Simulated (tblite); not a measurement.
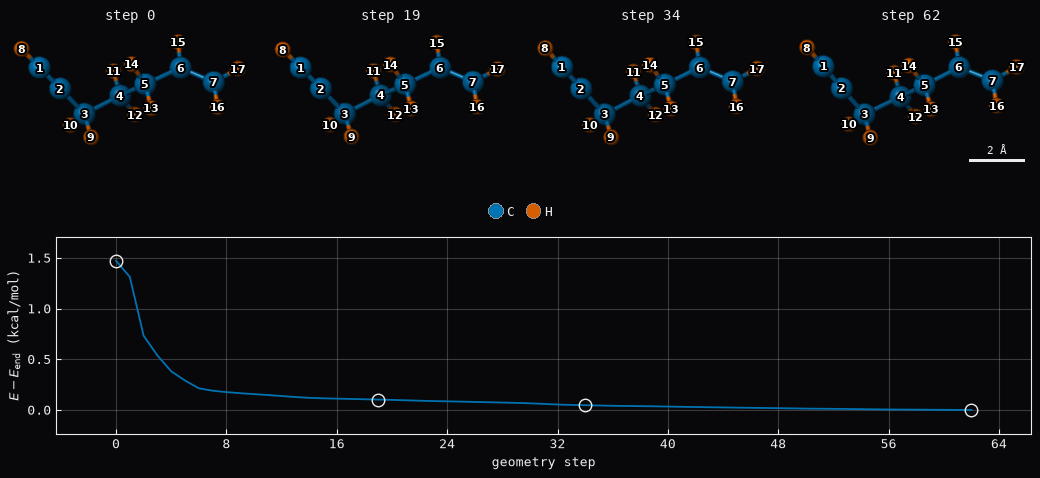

Frames of a relaxation of C$_{7}$H$_{10}$, marked on the history of the run. A ball-and-stick model, seen at a tilt.

Level of theory: GFN2-xTB geometry optimisation, gas phase (tblite). 

Question: Describe the path.

Answer: The energy falls by 1.47 kcal/mol in 62 geometry steps. H8 moves most after the best rigid fit: 0.21 Å. By element the largest moves are H 0.21 Å, C 0.15 Å. Some distances before and after: C1–H8 1.071 → 1.049 Å, C6–C7 1.336 → 1.320 Å, C4–H11 1.108 → 1.092 Å, C1–C2 1.211 → 1.197 Å. Among the angles between lasting bonds that change: C4–C5–H14 110.6° → 108.4°. Cost: 0.41 s on 1 thread of Intel(R) Xeon(R) Processor @ 2.70GHz, on a shared host. From step 0 to 19: H8 moves most (0.05 Å), energy −1.37 kcal/mol. From step 19 to 34: H8 moves most (0.10 Å), energy −0.06 kcal/mol. From step 34 to 62: H8 moves most (0.08 Å), energy −0.05 kcal/mol.

| step | E − E(0), kcal/mol |
| --- | --- |
| 0 | 0.00 |
| 1 | -0.16 |
| 2 | -0.74 |
| 3 | -0.94 |
| 4 | -1.09 |
| 5 | -1.18 |
| 6 | -1.26 |
| 7 | -1.28 |
| 8 | -1.30 |
| 9 | -1.31 |
| 10 | -1.32 |
| 13 | -1.35 |
| 15 | -1.36 |
| 18 | -1.37 |
| 21 | -1.38 |
| 24 | -1.39 |
| 26 | -1.39 |
| 29 | -1.40 |
| 32 | -1.42 |
| 35 | -1.43 |
| 37 | -1.43 |
| 40 | -1.44 |
| 43 | -1.45 |
| 46 | -1.45 |
| 48 | -1.46 |
| 51 | -1.46 |
| 54 | -1.47 |
| 57 | -1.47 |
| 59 | -1.47 |
| 62 | -1.47 |
